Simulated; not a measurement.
# Electroresistance of Zr/AlN/NbC

Both polarities of the barrier in Zr/AlN/NbC, relaxed and compared. The lower electrode is Zr hcp(0001), the upper one NbC rock salt(111); the barrier is AlN wurtzite(0001) (whole bilayers). In the first transport cell, after relaxation, the nearest pair of electrode and barrier is Zr–N at 2.50 Å, at a slant, at the lower face and C–N at 2.42 Å, along the normal, at the upper one. All share a net of side 3.13 Å, which strains the lower electrode by -3.1 %, the upper one by -1.6 % and the barrier by +0.0 %, against typed lattice constants near PBE's. The first steps treat the bulk electrodes alone.

Program: an electronic-structure code. Level of theory: PBE DFT, plane waves, PAW files, in the first sound run; inputs show where later runs differ. Results are calculated unless marked as measured.

## 1. Set-up

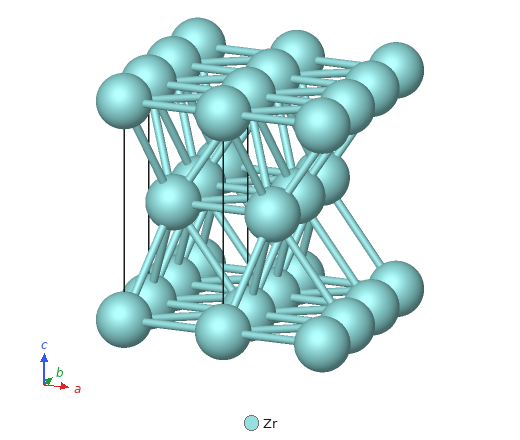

The starting structure, seen slightly off an axis (zirconium light teal). 2×3×1 cells are drawn. Some periodic images of atoms are drawn too.

## 2. Layer spacing of the electrode, 2 atoms, electrode Zr hcp(0001)

The electrode is held to the junction's net and relaxed along the normal; its spacing is used for the ideal lead layers.

The input, input.yaml:

```yaml
crystal:
  lattice:
    - [3.13, 0.0, 0.0]
    - [-1.565, 2.7106595138, 0.0]
    - [0.0, 0.0, 5.2820433437]
  atoms:
    - { symbol: Zr, position: [0.0, 0.0, 0.0] }
    - { symbol: Zr, position: [0.3333333333, 0.6666666667, 0.5] }
kpoints:
  mp_grid: { grid: [12, 12, 6] }
scf:
  occupations: { method: fermi_dirac, width: 0.1 }
  max_iter: 150
hamiltonian:
  xc: pbe
relax:
  f_tol: 0.01
  max_steps: 40
  cell: { fix: [a, b, angles] }
```

Launch:

```bash
> dft run input.yaml --threads 4 --pin off --max-ram 12288MiB --backend cpu --events-out ev --progress --plain --runs-dir out
```

Numbers of over 12 decimals in the logs are rounded to 6 here.

Output:

```text
Engine: dft, aarch64-unknown-linux-gnu
Pseudopotentials: kind: paw
Pseudopotential: Zr, paw, valence charge 12, recommended cutoff 420 eV (normal), Zr.paw
Functional definition: PBE
  parameter kappa = 0.804
  parameter beta = 0.066725
  exchange = pbe_x(kappa = kappa, mu = beta*pi^2/3)
  correlation = pbe_c(beta = beta)
Crystal: 2 atoms, lattice volume = 44.815 Å³
Basis set: ecut = 420 eV, 881 PW (Γ), exchange–correlation on 48×48×72 points (8 copies of the dense FFT grid, shifted against one another)
Bands: 16, of which v1, the nominal top of the filled ones, is band 12 counted from 1 (11 counted from 0)
Symmetry: 24 space group operations
Space group: P63/mmc (ITA 194), of the structure as read, at distance tolerance 3.6e-5 Å
k-points: 76 of 864
Non-local potential: Zr, projectors of the file, l = 0: 3, l = 1: 2, l = 2: 2, l = 3: 2
PAW form: soft (Blöchl's): semilocal exchange-correlation on the pseudo side does not see the compensation charge
PAW one-centre angular grid: Zr, 590 points (default); XC on 64 Gauss nodes
Initial density: superposition of atomic densities (neutral atoms: chi_scale 0, normalization atom), corrected by the library's trained network
Initial wavefunctions: pseudopotential atomic-orbital guess
Functional: x = pbe(κ = 0.804, μ = 0.219515), c = pbe(β = 0.066725)
SCF iter   1: F=—  HF=-8367.659006 eV  |F-HF|=—  |Δ(HF+E_count)|=         —  Δρ=2.60e-3  dr2=1.05e-3  ethr=1.77e-3  ⟨swp⟩=4.8  Hψ=5159  notcnv=0
preconditioner: auto → Kerker (q_TF=auto, 2.459 Å⁻¹)  [metal: Δε(μ)=0.039 eV  Ē_g=3.243 eV  σ=0.100 eV  W_gap=0.10  n_scr=10 (ndim 8)  ℏωp=15.7 eV  f_vac=0.000  D(μ)=2.36/eV (n_scr^D=22)]
SCF iter   2: F=—  HF=-8367.658538 eV  |F-HF|=—  |Δ(HF+E_count)|=   4.68e-4  Δρ=1.58e-3  dr2=4.47e-4  ethr=4.36e-6  ⟨swp⟩=2.6  Hψ=2693  notcnv=0
SCF iter   3: F=—  HF=-8367.658851 eV  |F-HF|=—  |Δ(HF+E_count)|=   3.13e-4  Δρ=3.07e-4  dr2=2.46e-5  ethr=1.86e-6  ⟨swp⟩=3.0  Hψ=2218  notcnv=0
SCF iter   4: F=—  HF=-8367.658863 eV  |F-HF|=—  |Δ(HF+E_count)|=   1.24e-5  Δρ=1.35e-4  dr2=5.53e-6  ethr=1.02e-7  ⟨swp⟩=2.0  Hψ=1985  notcnv=0
iter 5 did not close the SCF: its close was put off for the readings that it lacked (scf_convergence_deferred on its scf_iter line)
SCF iter   5: F=-8367.658862 eV  HF=-8367.658862 eV  |F-HF|=1.46e-8  |Δ(HF+E_count)|=   1.12e-6  Δρ=1.67e-5  dr2=7.48e-8  ethr=2.30e-8  ⟨swp⟩=2.0  Hψ=1929  notcnv=0
SCF iter   6: F=-8367.658862 eV  HF=-8367.658862 eV  |F-HF|=1.99e-9  |Δ(HF+E_count)|=   5.55e-9  Δρ=4.33e-6  dr2=4.49e-9  ethr=3.12e-10  ⟨swp⟩=2.0  Hψ=4590  notcnv=0
SCF 1 converged in 6 iterations: F = -8367.658862 eV  dr2 = 4.49e-9
  greatest PAW one-centre occupation: 0.996 electrons in one spin orbital (limit 2), on the Zr atom at site 1 (counted from 0), in its partial waves of l = 0
relax step   1: F+E_penalty+E_count = -8367.65886222 eV  Δ(F+E_penalty+E_count) = +0.000e0 eV  max|allowed force component| = 4.539e-17 eV/Å  Δτ_max = 0.0000 Å  P = +4.057 GPa  Ω = 44.815 Å³  fix = [a, b, alpha, beta, gamma]  reactions: a +5.399, b +5.399 GPa  (6 SCF iters, dr2 threshold 1.00e-7 eV, accepted)
Crystal: 2 atoms, lattice volume = 45.397 Å³
Basis set: ecut = 420 eV, 893 PW (Γ), exchange–correlation on 48×48×72 points (8 copies of the dense FFT grid, shifted against one another)
Initial density: handed on by an earlier stage of this run
Initial wavefunctions: those handed on with the density
iter 1 solved again at ethr=8.31e-7 eV; its pass at ethr=3.10e-3 eV (dr2=1.99e-4 eV) is discarded
SCF iter   1: F=—  HF=-8367.660214 eV  |F-HF|=—  |Δ(HF+E_count)|=         —  Δρ=7.77e-4  dr2=2.72e-4  ethr=8.31e-7  ⟨swp⟩=2.2  Hψ=8408  notcnv=0
preconditioner: auto → Kerker (q_TF=auto, 2.453 Å⁻¹)  [metal: Δε(μ)=0.006 eV  Ē_g=3.212 eV  σ=0.100 eV  W_gap=0.02  n_scr=10 (ndim 8)  ℏωp=15.6 eV  f_vac=0.000  D(μ)=2.42/eV (n_scr^D=22)]
SCF iter   2: F=—  HF=-8367.660173 eV  |F-HF|=—  |Δ(HF+E_count)|=   4.07e-5  Δρ=4.73e-4  dr2=1.07e-4  ethr=8.31e-7  ⟨swp⟩=1.0  Hψ=1216  notcnv=0
SCF iter   3: F=—  HF=-8367.660180 eV  |F-HF|=—  |Δ(HF+E_count)|=   6.87e-6  Δρ=5.09e-5  dr2=7.54e-7  ethr=4.47e-7  ⟨swp⟩=2.2  Hψ=1635  notcnv=0
iter 4 did not close the SCF: its close was put off for the readings that it lacked (scf_convergence_deferred on its scf_iter line)
SCF iter   4: F=-8367.660180 eV  HF=-8367.660180 eV  |F-HF|=9.66e-9  |Δ(HF+E_count)|=  6.18e-11  Δρ=9.42e-6  dr2=1.85e-8  ethr=3.14e-9  ⟨swp⟩=2.8  Hψ=2156  notcnv=0
iter 5 did not close the SCF: its close was put off for the readings that it lacked (scf_convergence_deferred on its scf_iter line)
SCF iter   5: F=-8367.660180 eV  HF=-8367.660180 eV  |F-HF|=2.96e-10  |Δ(HF+E_count)|=   1.02e-8  Δρ=1.27e-6  dr2=4.17e-10  ethr=7.73e-11  ⟨swp⟩=2.1  Hψ=1889  notcnv=0
SCF iter   6: F=-8367.660180 eV  HF=-8367.660180 eV  |F-HF|=3.64e-12  |Δ(HF+E_count)|=  3.13e-10  Δρ=2.73e-7  dr2=2.12e-11  ethr=1.74e-12  ⟨swp⟩=1.1  Hψ=3712  notcnv=0
SCF 2 converged in 6 iterations: F = -8367.660180 eV  dr2 = 2.12e-11
relax step   2: F+E_penalty+E_count = -8367.66017998 eV  Δ(F+E_penalty+E_count) = -1.318e-3 eV  max|allowed force component| = 2.833e-17 eV/Å  Δτ_max = 0.0000 Å  P = +2.666 GPa  Ω = 45.397 Å³  energy of the carried Pulay correction = -7.099e-5 eV  fix = [a, b, alpha, beta, gamma]  reactions: a +4.287, b +4.287 GPa  (6 SCF iters, dr2 threshold 2.00e-7 eV, accepted)
Crystal: 2 atoms, lattice volume = 45.225 Å³
iter 1 solved again at ethr=6.52e-8 eV; its pass at ethr=3.10e-3 eV (dr2=1.57e-5 eV) is discarded
SCF iter   1: F=—  HF=-8367.660500 eV  |F-HF|=—  |Δ(HF+E_count)|=         —  Δρ=2.31e-4  dr2=2.40e-5  ethr=6.52e-8  ⟨swp⟩=3.1  Hψ=7878  notcnv=0
preconditioner: auto → Kerker (q_TF=auto, 2.455 Å⁻¹)  [metal: Δε(μ)=0.034 eV  Ē_g=3.222 eV  σ=0.100 eV  W_gap=0.08  n_scr=10 (ndim 8)  ℏωp=15.6 eV  f_vac=0.000  D(μ)=2.40/eV (n_scr^D=22)]
SCF iter   2: F=—  HF=-8367.660525 eV  |F-HF|=—  |Δ(HF+E_count)|=   2.49e-5  Δρ=1.40e-4  dr2=9.34e-6  ethr=6.52e-8  ⟨swp⟩=1.0  Hψ=1216  notcnv=0
iter 3 did not close the SCF: its close was put off for the readings that it lacked (scf_convergence_deferred on its scf_iter line)
SCF iter   3: F=-8367.660523 eV  HF=-8367.660523 eV  |F-HF|=4.36e-9  |Δ(HF+E_count)|=   2.29e-6  Δρ=1.48e-5  dr2=7.84e-8  ethr=3.89e-8  ⟨swp⟩=2.2  Hψ=1653  notcnv=0
iter 4 did not close the SCF: its close was put off for the readings that it lacked (scf_convergence_deferred on its scf_iter line)
SCF iter   4: F=-8367.660523 eV  HF=-8367.660523 eV  |F-HF|=1.36e-9  |Δ(HF+E_count)|=   9.40e-9  Δρ=3.55e-6  dr2=2.30e-9  ethr=3.27e-10  ⟨swp⟩=2.3  Hψ=2140  notcnv=0
iter 5 did not close the SCF: its close was put off for the readings that it lacked (scf_convergence_deferred on its scf_iter line)
SCF iter   5: F=-8367.660523 eV  HF=-8367.660523 eV  |F-HF|=2.36e-11  |Δ(HF+E_count)|=   1.40e-9  Δρ=3.50e-7  dr2=3.39e-11  ethr=9.58e-12  ⟨swp⟩=2.0  Hψ=1879  notcnv=0
SCF iter   6: F=-8367.660523 eV  HF=-8367.660523 eV  |F-HF|=1.82e-12  |Δ(HF+E_count)|=  2.36e-11  Δρ=8.41e-8  dr2=2.27e-12  ethr=1.00e-12  ⟨swp⟩=1.0  Hψ=2736  notcnv=0
SCF 3 converged in 6 iterations: F = -8367.660523 eV  dr2 = 2.27e-12
relax step   3: F+E_penalty+E_count = -8367.66052297 eV  Δ(F+E_penalty+E_count) = -3.430e-4 eV  max|allowed force component| = 3.303e-17 eV/Å  Δτ_max = 0.0000 Å  P = +3.067 GPa  Ω = 45.225 Å³  energy of the carried Pulay correction = -5.012e-5 eV  fix = [a, b, alpha, beta, gamma]  reactions: a +4.611, b +4.611 GPa  (6 SCF iters, dr2 threshold 2.00e-7 eV, accepted)
Initial wavefunctions: pseudopotential atomic-orbital guess (no wavefunctions were taken with the density)
iter 1 solved again at ethr=5.98e-8 eV; its pass at ethr=3.10e-3 eV (dr2=1.43e-5 eV) is discarded
SCF iter   1: F=—  HF=-8367.660549 eV  |F-HF|=—  |Δ(HF+E_count)|=         —  Δρ=1.84e-5  dr2=1.16e-8  ethr=5.98e-8  ⟨swp⟩=3.5  Hψ=9050  notcnv=0
preconditioner: auto → Kerker (q_TF=auto, 2.455 Å⁻¹)  [metal: Δε(μ)=0.035 eV  Ē_g=3.222 eV  σ=0.100 eV  W_gap=0.09  n_scr=10 (ndim 8)  ℏωp=15.6 eV  f_vac=0.000  D(μ)=2.40/eV (n_scr^D=22)]
SCF iter   2: F=—  HF=-8367.660578 eV  |F-HF|=—  |Δ(HF+E_count)|=   2.94e-5  Δρ=9.63e-6  dr2=3.10e-9  ethr=4.83e-11  ⟨swp⟩=2.1  Hψ=2041  notcnv=0
iter 3 did not close the SCF: its close was put off for the readings that it lacked (scf_convergence_deferred on its scf_iter line)
SCF iter   3: F=-8367.660578 eV  HF=-8367.660578 eV  |F-HF|=7.28e-12  |Δ(HF+E_count)|=   5.29e-8  Δρ=2.85e-7  dr2=8.29e-12  ethr=1.29e-11  ⟨swp⟩=2.5  Hψ=2207  notcnv=0
iter 4 did not close the SCF: its close was put off for the readings that it lacked (scf_convergence_deferred on its scf_iter line)
SCF iter   4: F=-8367.660578 eV  HF=-8367.660578 eV  |F-HF|=5.46e-12  |Δ(HF+E_count)|=  7.28e-12  Δρ=6.44e-8  dr2=5.53e-13  ethr=1.00e-12  ⟨swp⟩=1.0  Hψ=1216  notcnv=0
iter 5 did not close the SCF: its close was put off for the readings that it lacked (scf_convergence_deferred on its scf_iter line)
SCF iter   5: F=-8367.660578 eV  HF=-8367.660578 eV  |F-HF|=0.00e0  |Δ(HF+E_count)|=  3.64e-12  Δρ=7.85e-9  dr2=2.41e-14  ethr=1.00e-12  ⟨swp⟩=1.0  Hψ=1216  notcnv=0
iter 6 did not close the SCF: its close was put off for the readings that it lacked (scf_convergence_deferred on its scf_iter line)
SCF iter   6: F=-8367.660578 eV  HF=-8367.660578 eV  |F-HF|=0.00e0  |Δ(HF+E_count)|=    0.00e0  Δρ=1.14e-9  dr2=5.12e-16  ethr=1.00e-12  ⟨swp⟩=1.0  Hψ=1216  notcnv=0
SCF iter   7: F=-8367.660578 eV  HF=-8367.660578 eV  |F-HF|=0.00e0  |Δ(HF+E_count)|=    0.00e0  Δρ=1.33e-10  dr2=4.01e-18  ethr=1.00e-12  ⟨swp⟩=2.0  Hψ=3591  notcnv=0
SCF 4 converged in 7 iterations: F = -8367.660578 eV  dr2 = 4.01e-18
relax step   4: F+E_penalty+E_count = -8367.66057802 eV  Δ(F+E_penalty+E_count) = -5.505e-5 eV  max|allowed force component| = 2.841e-17 eV/Å  Δτ_max = 0.0000 Å  P = +3.067 GPa  Ω = 45.225 Å³  fix = [a, b, alpha, beta, gamma]  reactions: a +4.611, b +4.611 GPa  stress off target by 2.06e-2 GPa on what of the cell is left free  SCF on the basis re-selected at this cell (its energy is not comparable with the rows above)  (7 SCF iters)
basis re-selected at this cell: Δ(F+E_penalty+E_count) = -5.505e-5 eV, ΔP = +0.000 GPa vs the last step (what re-selecting the basis moved, of the pressure what is left beyond the Pulay correction that the steps carried, after the strain that the cell walked since its last selection, with what the two solves' SCF thresholds leave and, on support functions, any second-order correction that the steps lacked; it is no m [...]
SCF converged after 7 iterations
Free energy (F): -8367.660578 eV
Harris-Foulkes:  -8367.660578 eV  (|F-HF|=0.00e0)
Internal energy: -8367.581268 eV  (E = F + TS)
E sigma→0 (E₀):  -8367.620923 eV
Entropy (-TS):   -0.079310 eV (-39.655 meV/atom)
Fermi energy:    14.425311 eV
--- Per-component energies (eV) ---
  E_band       = -181.019914
  E_kinetic    = 667.179555
  E_local      = -1227.811659  (includes V_loc(G=0)·N_el)
  E_nonlocal   = 161.498656
  E_hartree    = 380.824411
  E_xc         = -323.533468
  E_vxc        = -382.169198  (∫ρ·V_xc dr)
  E_paw        = -5908.444050  (= ΣΔE_a)
  E_vpaw       = -161.366139  (= ΣTr[D̂ρ^β])
  E_aug_tail   = 0.000050  (compensation charges beyond the density's cutoff)
  E_ewald      = -2117.294763
  E_smearing   = -0.079310  (= −TS)
  E_closure    = -0.000000  (closes the sum)
  Σ components = -8367.660578   (vs F -8367.660578, Δ=0.00e0)
--- Forces (eV/Å), atoms counted from 1 ---
  atom   1  Zr    -0.00000000    -0.00000000     0.00000000
  atom   2  Zr     0.00000000     0.00000000     0.00000000
  max |Σ_I F_I| component: 9.25e-18 eV/Å
--- Stress (GPa, compression-positive) ---
        4.611486       0.000000       0.000000
        0.000000       4.611486       0.000000
        0.000000       0.000000      -0.020636
  P = ⅓ Tr σ = 3.0674 GPa (30.674 kbar)
--- Relaxed structure (3 steps of the walk, 3 accepted, 1 SCFs on fresh bases) ---
  F+E_penalty+E_count = -8367.66057802 eV   max|allowed force component| = 2.841e-17 eV/Å   (the final SCF, on the basis selected at the relaxed cell)
  cell:  # Å, volume = 45.2254 Å³
    - [3.130000, 0, 0.0]
    - [-1.565000, 2.710660, 0.0]
    - [0.0, 0.0, 5.330442]
  atoms:
    - { symbol: Zr, position: [9.25185853962003e-18, -5.08852219630634e-17, 0.0] }
    - { symbol: Zr, position: [0.333333, 0.666667, 0.5] }
```

Run time: 3 s. Hardware: 4 threads of Arm Neoverse V1, shared host; peak memory 0.37 GiB.

Step by step:

```csv
step,energy less that of the first step (eV),largest force component (eV/Å),pressure (GPa),volume (Å³)
1,0.0000,0.0000,4.06,44.81
2,-0.0013,0.0000,2.67,45.40
3,-0.0017,0.0000,3.07,45.23
4*,-0.0017,0.0000,3.07,45.23
```

Relaxation steps marked * repeat the geometry before them on a plane-wave basis chosen anew for their cell, so energy and pressure can jump there.

The run keeps the 24 symmetry operations that it works with, so distortions that break them were not tested.

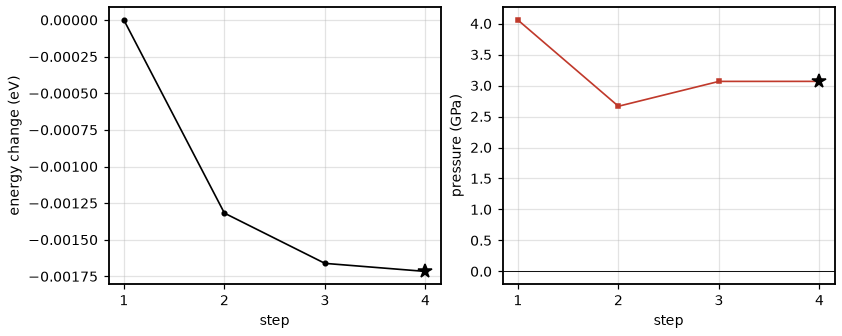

Energy and pressure along the relaxation. Stars mark steps on a basis chosen anew.

| conventional cell, symmetrised | before | after | change |
| --- | --- | --- | --- |
| a (Å) | 3.130 | 3.130 | -0.0 % |
| b (Å) | 3.130 | 3.130 | -0.0 % |
| c (Å) | 5.282 | 5.330 | +0.9 % |
| volume (Å³/atom) | 22.41 | 22.61 | +0.9 % |

Final coordinates:

```xyz
2
Lattice="3.1300 0.0000 0.0000 -1.5650 2.7107 0.0000 0.0000 0.0000 5.3304" Properties=species:S:1:pos:R:3 pbc="T T T"
Zr    0.0000    0.0000    0.0000
Zr    0.0000    1.8071    2.6652
```

Numbers from this step:

```
free energy  : -8367.6606 eV
Fermi energy : 14.43 eV
pressure     : 3.067 GPa
```

The cell grew by 0.9 % in volume.

(Continued in part 2 of 8.)

[Logs are printed without paths, hosts, clocks, repeated set-up lines and the standing remarks that a program may print on its own settings, such as how far it seeks lower states.]

[Hosts, paths, dates, database ids (printed as entryN), source tags and the programs' standing remarks are cut or masked in the printed files.]
